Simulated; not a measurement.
# MgSi3N: what a guessed cell relaxes into, part 2 of 3

The task: take a trial cell of MgSi3N to zero force and stress.

DFT PBE, scalar-relativistic, plane waves, PAW. Earlier steps stand in the parts before.

**4. A loose first relaxation**

input.yaml

```yaml
crystal:
  lattice:
    - [5.03800889, 0.0, 0.0]
    - [0.0, 5.03800889, 0.0]
    - [0.0, 0.0, 5.03800889]
  atoms:
    - { symbol: Mg, position: [0.5, 0.5, 0.5] }
    - { symbol: Si, position: [0.5, 0.0, 0.0] }
    - { symbol: Si, position: [0.0, 0.5, 0.0] }
    - { symbol: Si, position: [0.0, 0.0, 0.5] }
    - { symbol: "N", position: [0.0, 0.0, 0.0], spin: 1.0 }
basis:
  ecutwfc: 420
kpoints:
  mp_grid: { grid: [4, 4, 4] }
hamiltonian:
  xc: pbe
scf:
  occupations: { method: gaussian, width: 0.1 }
  lower_state_search: "off"
output:
  forces: true
  stress: true
  eigenvalues: true
  populations: true
magnetization:
  spin_polarized: true
relax:
  adjacent_minimum: "off"
  f_tol: 0.04
  max_steps: 70
  cell: { stress_tol: 0.4 }
```

On the command line:

```console
> dft run input.yaml --threads 1 --pin off --max-ram 2560MiB --backend cpu --events-out ev --progress --plain --runs-dir out
```

Output:

```text
Warning: RAYON_NUM_THREADS=1 ignored (pool sized by the plan → 1); use --threads N
Engine: dft, x86_64-unknown-linux-gnu
Pseudopotentials: kind: paw
Pseudopotential: Mg, paw, valence charge 10, recommended cutoff 420 eV (normal), Mg.paw
Pseudopotential: Si, paw, valence charge 4, recommended cutoff 420 eV (normal), Si.paw
Pseudopotential: N, paw, valence charge 5, recommended cutoff 420 eV (normal), N.paw
Functional definition: PBE
  parameter kappa = 0.804
  parameter beta = 0.06672455060314922
  exchange = pbe_x(kappa = kappa, mu = beta*pi^2/3)
  correlation = pbe_c(beta = beta)
Crystal: 5 atoms, lattice volume = 127.872 Å³
Basis set: ecut = 420 eV, 2517 PW (Γ), exchange–correlation on 72×72×72 points (8 copies of the dense FFT grid, shifted against one another)
Bands: 19, of which v1, the nominal top of the filled ones, is band 14 counted from 1 (13 counted from 0)
Symmetry: 48 space group operations
Space group: Pm-3m (ITA 221), of the structure as read, at distance tolerance 5.0e-5 Å
Magnetic group: BNS 221.92 (UNI 1594), of the structure as read, at distance tolerance 5.0e-5 Å
k-points: 10 of 64
Non-local potential: Mg, projectors of the file, l = 0: 3, l = 1: 2, l = 2: 1
Non-local potential: Si, projectors of the file, l = 0: 2, l = 1: 2, l = 2: 2
Non-local potential: N, projectors of the file, l = 0: 2, l = 1: 2, l = 2: 1
PAW form: soft (Blöchl's): semilocal exchange-correlation on the pseudo side does not see the compensation charge
PAW one-centre angular grid: Mg, 110 points (default); XC on 64 Gauss nodes
PAW one-centre angular grid: Si, 110 points (default); XC on 64 Gauss nodes
PAW one-centre angular grid: N, 110 points (default); XC on 64 Gauss nodes
Initial density: superposition of atomic densities (chi_scale 0.1, normalization cell, long waves kept (reshape's long-wave potential 0.15 eV rms))
Starting moments: Σ|m| = 1 μB on 1 of 5 sites
Initial wavefunctions: pseudopotential atomic-orbital guess
Functional: x = pbe(κ = 0.804, μ = 0.2195149727645171), c = pbe(β = 0.06672455060314922)
SCF iter   1: F=—  HF=-4208.309789 eV  |F-HF|=—  |Δ(HF+E_count)|=         —  Δρ=2.10e-2 (↑2.10e-2 ↓1.76e-2)  dr2=2.88e0  dr2_m=1.00e-2  M=1.078 μB ∫|m|=1.141 μB  β_m=0.30  ethr=3.10e-3  ⟨swp⟩=5.9  Hψ=2050  notcnv=0
preconditioner: auto → Kerker (q_TF=auto, 2.105 Å⁻¹)  [metal: Δε(μ)=0.007 eV  Ē_g=6.046 eV  σ=0.100 eV  W_gap=0.04  n_scr=18 (ndim 8)  ℏωp=14.3 eV  f_vac=0.000  D(μ)=5.47/eV (n_scr^D=32)]
spin=Collinear: Kerker preconditioning applied to the charge; magnetization (m = ρ↑ − ρ↓) channel mixes plain (no charge-response kernel on spin).
SCF iter   2: F=—  HF=-4207.922096 eV  |F-HF|=—  |Δ(HF+E_count)|=   3.88e-1  Δρ=9.74e-3 (↑9.74e-3 ↓9.43e-3)  dr2=7.44e-1  dr2_m=8.66e-3  M=1.227 μB ∫|m|=1.280 μB  β_m=0.30  ethr=3.10e-3  ⟨swp⟩=2.4  Hψ=707  notcnv=0  defer=8
preconditioner: auto → Resta (q_TF=auto, 2.105 Å⁻¹)  ε∞=6.4  [insulator: Δε(μ)=0.116 eV  Ē_g=6.157 eV  σ=0.100 eV  W_gap=0.53  n_scr=18 (ndim 8)  ℏωp=14.3 eV  f_vac=0.000  D(μ)=5.39/eV (n_scr^D=32)  ε∞_Penn≈6.4]
spin=Collinear: Resta preconditioning applied to the charge; magnetization (m = ρ↑ − ρ↓) channel mixes plain (no charge-response kernel on spin).
SCF iter   3: F=—  HF=-4207.798110 eV  |F-HF|=—  |Δ(HF+E_count)|=   1.24e-1  Δρ=5.95e-3 (↑5.70e-3 ↓5.95e-3)  dr2=2.22e-1  dr2_m=8.76e-3  M=1.340 μB ∫|m|=1.385 μB  β_m=0.30  ethr=2.76e-3  ⟨swp⟩=2.0  Hψ=454  notcnv=0  defer=8
SCF iter   4: F=—  HF=-4207.775333 eV  |F-HF|=—  |Δ(HF+E_count)|=   2.28e-2  Δρ=3.29e-3 (↑3.29e-3 ↓2.66e-3)  dr2=1.25e-2  dr2_m=8.02e-3  M=1.395 μB ∫|m|=1.436 μB  β_m=0.30  ethr=8.23e-4  ⟨swp⟩=3.5  Hψ=814  notcnv=0  defer=6
SCF iter   5: F=—  HF=-4207.783819 eV  |F-HF|=—  |Δ(HF+E_count)|=   8.49e-3  Δρ=2.71e-3 (↑2.40e-3 ↓2.71e-3)  dr2=6.96e-3  dr2_m=6.47e-3  M=1.448 μB ∫|m|=1.487 μB  β_m=0.30  ethr=4.61e-5  ⟨swp⟩=2.4  Hψ=623  notcnv=0  defer=6
SCF iter   6: F=—  HF=-4207.793479 eV  |F-HF|=—  |Δ(HF+E_count)|=   9.66e-3  Δρ=2.46e-3 (↑2.46e-3 ↓1.82e-3)  dr2=1.28e-2  dr2_m=3.45e-3  M=1.546 μB ∫|m|=1.583 μB  β_m=1.00  ethr=2.58e-5  ⟨swp⟩=2.0  Hψ=678  notcnv=0  defer=6
SCF iter   7: F=—  HF=-4207.806093 eV  |F-HF|=—  |Δ(HF+E_count)|=   1.26e-2  Δρ=1.98e-3 (↑8.19e-4 ↓1.98e-3)  dr2=5.88e-3  dr2_m=1.92e-3  M=1.682 μB ∫|m|=1.718 μB  β_m=0.30  ethr=2.58e-5  ⟨swp⟩=2.0  Hψ=548  notcnv=0  defer=6
SCF iter   8: F=—  HF=-4207.807095 eV  |F-HF|=—  |Δ(HF+E_count)|=   1.00e-3  Δρ=9.26e-4 (↑9.26e-4 ↓8.97e-4)  dr2=1.40e-4  dr2_m=9.42e-4  M=1.732 μB ∫|m|=1.766 μB  β_m=1.00  ethr=2.18e-5  ⟨swp⟩=1.6  Hψ=454  notcnv=0  defer=7
SCF iter   9: F=—  HF=-4207.810735 eV  |F-HF|=—  |Δ(HF+E_count)|=   3.64e-3  Δρ=5.45e-4 (↑4.86e-4 ↓5.45e-4)  dr2=6.42e-5  dr2_m=2.99e-4  M=1.823 μB ∫|m|=1.856 μB  β_m=0.30  ethr=5.17e-7  ⟨swp⟩=2.2  Hψ=709  notcnv=0  defer=7
SCF iter  10: F=—  HF=-4207.811038 eV  |F-HF|=—  |Δ(HF+E_count)|=   3.03e-4  Δρ=4.82e-4 (↑4.82e-4 ↓3.99e-4)  dr2=1.50e-4  dr2_m=2.09e-4  M=1.838 μB ∫|m|=1.871 μB  β_m=1.00  ethr=2.38e-7  ⟨swp⟩=2.0  Hψ=657  notcnv=0  defer=7
SCF iter  11: F=—  HF=-4207.811847 eV  |F-HF|=—  |Δ(HF+E_count)|=   8.09e-4  Δρ=3.26e-4 (↑1.98e-4 ↓3.26e-4)  dr2=1.03e-4  dr2_m=7.21e-5  M=1.877 μB ∫|m|=1.909 μB  β_m=0.30  ethr=2.38e-7  ⟨swp⟩=2.0  Hψ=577  notcnv=0  defer=7
SCF iter  12: F=—  HF=-4207.811892 eV  |F-HF|=—  |Δ(HF+E_count)|=   4.42e-5  Δρ=1.99e-4 (↑1.99e-4 ↓1.96e-4)  dr2=5.82e-6  dr2_m=4.49e-5  M=1.884 μB ∫|m|=1.916 μB  β_m=1.00  ethr=2.38e-7  ⟨swp⟩=2.3  Hψ=523  notcnv=0  defer=7
SCF iter  13: F=—  HF=-4207.812056 eV  |F-HF|=—  |Δ(HF+E_count)|=   1.65e-4  Δρ=1.15e-4 (↑1.15e-4 ↓8.73e-5)  dr2=6.32e-6  dr2_m=1.12e-5  M=1.901 μB ∫|m|=1.933 μB  β_m=0.30  ethr=2.16e-8  ⟨swp⟩=3.0  Hψ=749  notcnv=0  defer=7
SCF iter  14: F=—  HF=-4207.812059 eV  |F-HF|=—  |Δ(HF+E_count)|=   2.67e-6  Δρ=1.15e-4 (↑7.14e-5 ↓1.15e-4)  dr2=1.00e-5  dr2_m=9.61e-6  M=1.902 μB ∫|m|=1.934 μB  β_m=0.30  ethr=2.16e-8  ⟨swp⟩=2.0  Hψ=546  notcnv=0  defer=7
Mixer restart at iter 14: flushing history
spin-set hold released at iteration 14 (site moments contracting): the magnetisation degrees of freedom join the quasi-Newton model from the next iteration; the mixer history was flushed
SCF iter  15: F=—  HF=-4207.812063 eV  |F-HF|=—  |Δ(HF+E_count)|=   4.32e-6  Δρ=7.26e-5 (↑7.26e-5 ↓7.13e-5)  dr2=1.58e-6  dr2_m=5.78e-6  M=1.904 μB ∫|m|=1.936 μB  β_m=0.55  ethr=2.16e-8  ⟨swp⟩=2.4  Hψ=539  notcnv=0  defer=7
SCF iter  16: F=—  HF=-4207.812077 eV  |F-HF|=—  |Δ(HF+E_count)|=   1.40e-5  Δρ=1.21e-4 (↑3.29e-5 ↓1.21e-4)  dr2=3.52e-5  dr2_m=4.67e-6  M=1.906 μB ∫|m|=1.939 μB  β_m=0.53  ethr=5.86e-9  ⟨swp⟩=2.0  Hψ=579  notcnv=0  defer=7
SCF iter  17: F=—  HF=-4207.812082 eV  |F-HF|=—  |Δ(HF+E_count)|=   5.12e-6  Δρ=2.81e-5 (↑1.90e-5 ↓2.81e-5)  dr2=4.55e-7  dr2_m=6.28e-7  M=1.911 μB ∫|m|=1.943 μB  β_m=0.77  ethr=5.86e-9  ⟨swp⟩=2.4  Hψ=581  notcnv=0  defer=7
iter 18 did not close the SCF: its close was put off for a magnetic moment that had not settled (scf_convergence_deferred on its scf_iter line)
SCF iter  18: F=-4207.812085 eV  HF=-4207.812085 eV  |F-HF|=2.70e-9  |Δ(HF+E_count)|=   2.18e-6  Δρ=1.79e-6 (↑1.45e-6 ↓1.79e-6)  dr2=4.53e-9  dr2_m=2.42e-9  M=1.913 μB ∫|m|=1.946 μB  β_m=0.87  ethr=3.70e-10  ⟨swp⟩=5.2  Hψ=1721  notcnv=0
SCF iter  19: F=-4207.812085 eV  HF=-4207.812085 eV  |F-HF|=1.51e-10  |Δ(HF+E_count)|=   5.76e-9  Δρ=5.18e-7 (↑3.67e-7 ↓5.18e-7)  dr2=6.13e-10  dr2_m=1.36e-10  M=1.914 μB ∫|m|=1.946 μB  ethr=1.68e-11  ⟨swp⟩=1.4  Hψ=1133  notcnv=0
the search or the solves at the SCF's close seem to have found levels that the self-consistency loop had missed (the run counts 1). By its estimate they hold under 1e-12 electrons; where the run keeps them, the occupations were computed again with them
SCF 1 converged in 19 iterations: F = -4207.812085 eV  dr2 = 6.13e-10
relax step   1: F+E_penalty+E_count = -4207.81208457 eV  Δ(F+E_penalty+E_count) = +0.000e0 eV  max|allowed force component| = 2.724e-29 eV/Å  Δτ_max = 0.0000 Å  P = -14.448 GPa  Ω = 127.872 Å³  (19 SCF iters, dr2 threshold 1.00e-7 eV, accepted)
[... from here on, the SCF cycles and remarks between the steps are left out ...]
relax step   2: F+E_penalty+E_count = -4209.43572881 eV  Δ(F+E_penalty+E_count) = -1.624e0 eV  max|allowed force component| = 1.188e-29 eV/Å  Δτ_max = 0.0000 Å  P = -14.469 GPa  Ω = 110.068 Å³  energy of the carried Pulay correction = +9.410e-3 eV  (9 SCF iters, dr2 threshold 5.00e-7 eV, accepted)
relax step   3: F+E_penalty+E_count = -4210.89519564 eV  Δ(F+E_penalty+E_count) = -1.459e0 eV  max|allowed force component| = 1.020e-29 eV/Å  Δτ_max = 0.0000 Å  P = -13.852 GPa  Ω = 93.998 Å³  energy of the carried Pulay correction = +1.921e-2 eV  (10 SCF iters, dr2 threshold 5.00e-7 eV, accepted)
relax step   4: F+E_penalty+E_count = -4211.92214405 eV  Δ(F+E_penalty+E_count) = -1.027e0 eV  max|allowed force component| = 6.738e-30 eV/Å  Δτ_max = 0.0000 Å  P = -7.573 GPa  Ω = 79.574 Å³  energy of the carried Pulay correction = +2.929e-2 eV  (13 SCF iters, dr2 threshold 5.00e-7 eV, accepted)
relax step   5: F+E_penalty+E_count = -4212.02519696 eV  Δ(F+E_penalty+E_count) = -1.031e-1 eV  max|allowed force component| = 6.544e-30 eV/Å  Δτ_max = 0.0000 Å  P = +7.330 GPa  Ω = 67.219 Å³  energy of the carried Pulay correction = +3.909e-2 eV  (11 SCF iters, dr2 threshold 5.00e-7 eV, accepted)
relax step   6: F+E_penalty+E_count = -4212.12245568 eV  Δ(F+E_penalty+E_count) = -9.726e-2 eV  max|allowed force component| = 1.209e-28 eV/Å  Δτ_max = 0.0000 Å  P = -0.659 GPa  Ω = 72.494 Å³  energy of the carried Pulay correction = +3.476e-2 eV  (10 SCF iters, dr2 threshold 5.00e-7 eV, accepted)
relax step   7: F+E_penalty+E_count = -4212.12389005 eV  Δ(F+E_penalty+E_count) = -1.434e-3 eV  max|allowed force component| = 8.204e-30 eV/Å  Δτ_max = 0.0000 Å  P = -0.068 GPa  Ω = 72.028 Å³  energy of the carried Pulay correction = +3.514e-2 eV  (8 SCF iters, dr2 threshold 5.00e-7 eV, accepted)
relax step   8: F+E_penalty+E_count = -4212.11895461 eV  Δ(F+E_penalty+E_count) = +4.935e-3 eV  max|allowed force component| = 7.547e-30 eV/Å  Δτ_max = 0.0000 Å  P = -0.185 GPa  Ω = 72.028 Å³  stress off target by 1.85e-1 GPa  SCF on the basis re-selected at this cell (its energy is not comparable with the rows above)  (5 SCF iters)
basis re-selected at this cell: Δ(F+E_penalty+E_count) = +4.935e-3 eV, ΔP = -0.118 GPa vs the last step (what re-selecting the basis moved, of the pressure what is left beyond the Pulay correction that the steps carried, after the strain that the cell walked since its last selection, with what the two solves' SCF thresholds leave and, on support functions, any second-order correction that the steps lacked; it is no measure of the basis error at this ecutwfc). The dense FFT grid was sized anew with the basis: this SCF ran on 30×30×30 points, the steps before it on 36×36×36, so part of this shift can come from that change (see relax.cell in the input reference). This SCF's stress stands 1.85e-1 GPa from its target on what of the cell is left free (relax.cell.stress_tol is 4.00e-1 GPa) and its largest allowed force component is 7.55e-30 eV/Å (relax.f_tol is 4.00e-2 eV/Å): within both
SCF converged after 5 iterations
Magnetization: 0.0000 μB (13.5000 up, 13.5000 down)
Absolute magnetization: 0.0000 μB (∫|ρ↑−ρ↓|, with the PAW one-centre terms)
Spin contamination: 0.0000 ħ² per cell (⟨S²⟩ above its minimum at these occupations)
Per-site moments (μB) at R_I (Å): [(1.1632610572560786e-6, 1.2136027335215307), (3.230390035499628e-7, 0.858146722539605), (3.23039003398205e-7, 0.858146722539605), (3.230390035367974e-7, 0.858146722539605), (2.179044917106372e-6, 0.858146722539605)]
Free energy (F): -4212.118955 eV
Harris-Foulkes:  -4212.118955 eV  (|F-HF|=8.19e-11)
Internal energy: -4212.097574 eV  (E = F + TS)
E sigma→0 (E₀):  -4212.108264 eV
Entropy (-TS):   -0.021380 eV (-4.276 meV/atom)
Fermi energy:    9.105734 eV
--- Per-component energies (eV) ---
  E_band       = -276.780137
  E_kinetic    = 326.659177
  E_local      = -1883.537812  (includes V_loc(G=0)·N_el)
  E_nonlocal   = 217.333118
  E_hartree    = 684.803489
  E_xc         = -255.733250
  E_vxc        = -255.449423  (∫ρ·V_xc dr)
  E_paw        = -1954.853862  (= ΣΔE_a)
  E_vpaw       = -51.393099  (= ΣTr[D̂ρ^β])
  E_aug_tail   = 0.000126  (compensation charges beyond the density's cutoff)
  E_ewald      = -1346.768561
  E_smearing   = -0.021380  (= −TS)
  E_closure    = -0.000000  (closes the sum)
  Σ components = -4212.118955   (vs F -4212.118955, Δ=0.00e0)
--- Forces (eV/Å), atoms counted from 1 ---
  atom   1  Mg     0.00000000     0.00000000     0.00000000
  atom   2  Si    -0.00000000     0.00000000     0.00000000
  atom   3  Si     0.00000000    -0.00000000    -0.00000000
  atom   4  Si    -0.00000000     0.00000000     0.00000000
  atom   5  N      0.00000000     0.00000000     0.00000000
  max |Σ_I F_I| component: 9.60e-30 eV/Å
--- Stress (GPa, compression-positive) ---
       -0.185421      -0.000000       0.000000
       -0.000000      -0.185421      -0.000000
        0.000000      -0.000000      -0.185421
  P = ⅓ Tr σ = -0.1854 GPa (-1.854 kbar)
--- Band table (eV; the first three rows and the last of 20) ---
  k-point 0 ↑: bands = ["-66.6166", "-33.3703", "-33.3703", "-33.3703", "-8.1115", "0.7741", "1.9105", "1.9105", "1.9105", "4.2806", "4.2806", "9.3576", "9.3576", "9.3576", "11.5702", "11.5702", "11.5702", "13.5323", "13.6846"]
  k-point 1 ↑: bands = ["-66.6166", "-33.3707", "-33.3703", "-33.3703", "-7.9567", "-0.5263", "2.0121", "2.0845", "2.0845", "4.6251", "6.2233", "8.6292", "8.6292", "8.6366", "9.7040", "10.6929", "10.6929", "14.1477", "14.6779"]
  k-point 2 ↑: bands = ["-66.6166", "-33.3710", "-33.3702", "-33.3702", "-7.7835", "-1.4246", "2.2812", "2.2848", "2.2848", "5.1156", "6.4332", "7.8255", "7.8255", "8.3686", "10.6273", "10.6273", "10.8221", "12.8428", "15.0139"]
  k-point 9 ↓: bands = ["-66.6166", "-33.3709", "-33.3709", "-33.3709", "-7.2390", "-0.1419", "-0.1419", "-0.1419", "4.2520", "4.2520", "4.2520", "7.6628", "9.2864", "9.2864", "9.2864", "12.0177", "14.5969", "14.5969", "15.7624"]
--- Relaxed structure (7 steps of the walk, 7 accepted, 1 SCFs on fresh bases) ---
  F+E_penalty+E_count = -4212.11895461 eV   max|allowed force component| = 7.547e-30 eV/Å   (the final SCF, on the basis selected at the relaxed cell)
  cell:  # Å, volume = 72.0282 Å³
    - [4.160711382010206, -5.681493335942346e-33, 1.5407439555097885e-33]
    - [-4.140749380432557e-33, 4.160711382010206, 5.055566104016494e-34]
    - [1.027162637006526e-33, 5.055566104016494e-34, 4.160711382010206]
  atoms:
    - { symbol: Mg, position: [0.5, 0.5, 0.5] }
    - { symbol: Si, position: [0.5, -2.064311899157556e-34, -3.058239850596878e-35] }
    - { symbol: Si, position: [6.0400237049358115e-34, 0.5, -3.058239850597531e-35] }
    - { symbol: Si, position: [4.001197137867325e-34, -1.5291199252939958e-35, 0.5] }
    - { symbol: N, position: [-1.549508190973406e-33, 3.032754518516219e-34, 7.135892984747637e-35] }
--- Löwdin populations: 5 sites ---
  site symbol       q [e]    m [muB]
     0     Mg      8.5773     0.0000
     1     Si      4.0444     0.0000
     2     Si      4.0444     0.0000
     3     Si      4.0444     0.0000
     4      N      5.7748     0.0000
  spilling = 0.019062 (of n_electrons = 27.000000)
```

Run time: 34 s. Hardware: 1 thread of Intel Xeon at 2.70GHz, shared host; peak memory 0.41 GiB.

Relaxation path:

| step | energy from step 1 (eV/cell) | largest force component (eV/Å) | pressure (GPa) | volume (Å³) |
| --- | --- | --- | --- | --- |
| 1 | 0.0000 | 0.0000 | -14.45 | 127.87 |
| 2 | -1.6236 | 0.0000 | -14.47 | 110.07 |
| 3 | -3.0831 | 0.0000 | -13.85 | 94.00 |
| 4 | -4.1101 | 0.0000 | -7.57 | 79.57 |
| 5 | -4.2131 | 0.0000 | 7.33 | 67.22 |
| 6 | -4.3104 | 0.0000 | -0.66 | 72.49 |
| 7 | -4.3118 | 0.0000 | -0.07 | 72.03 |
| 8 | -4.3069 | 0.0000 | -0.19 | 72.03 |

Step 1 is the start. Step 8 repeats the geometry before it on a plane-wave basis chosen anew for that cell, so its energy need not be comparable with the rows above.

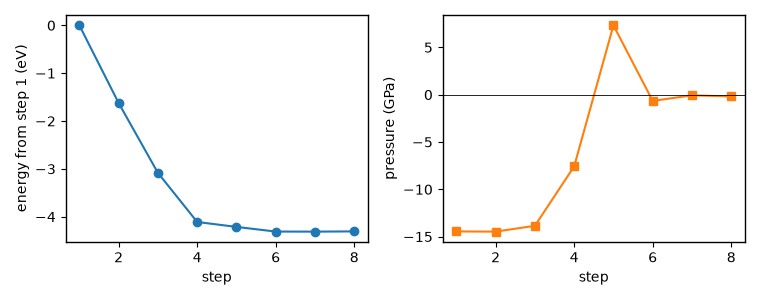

Energy and pressure along the relaxation.

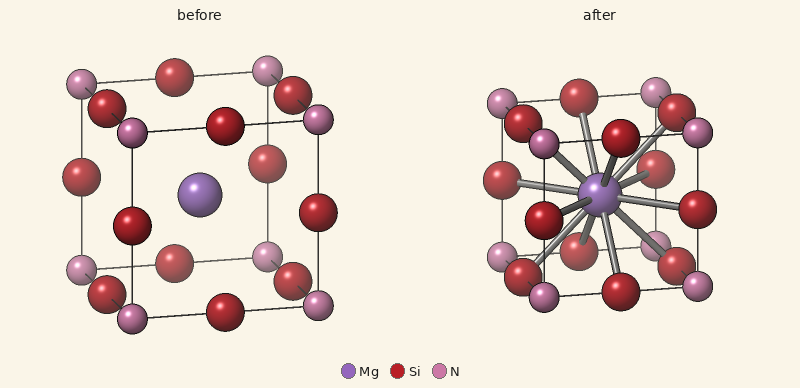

The structure before (left) and after (right) the relaxation, drawn at the same scale.

|  | before | after | change |
| --- | --- | --- | --- |
| a (Å) | 5.038 | 4.161 | -17.4 % |
| b (Å) | 5.038 | 4.161 | -17.4 % |
| c (Å) | 5.038 | 4.161 | -17.4 % |
| volume (Å³/atom) | 25.57 | 14.41 | -43.7 % |
| shortest distance (Å) | 2.519 | 2.080 | -17.4 % |
| space group (0.01 Å) | Pm-3m | Pm-3m | same |

The run keeps the 48 symmetry operations of the start, so it could not have lowered the symmetry.

Site by site:

| atom | Löwdin electrons |
| --- | --- |
| Mg1 | 8.58 |
| Si2 | 4.04 |
| Si3 | 4.04 |
| Si4 | 4.04 |
| N5 | 5.77 |

The Löwdin counts miss 0.51 of the 27 electrons, which the atomic orbitals do not span, so they are no charges.

(Continued in part 3 of 3.)
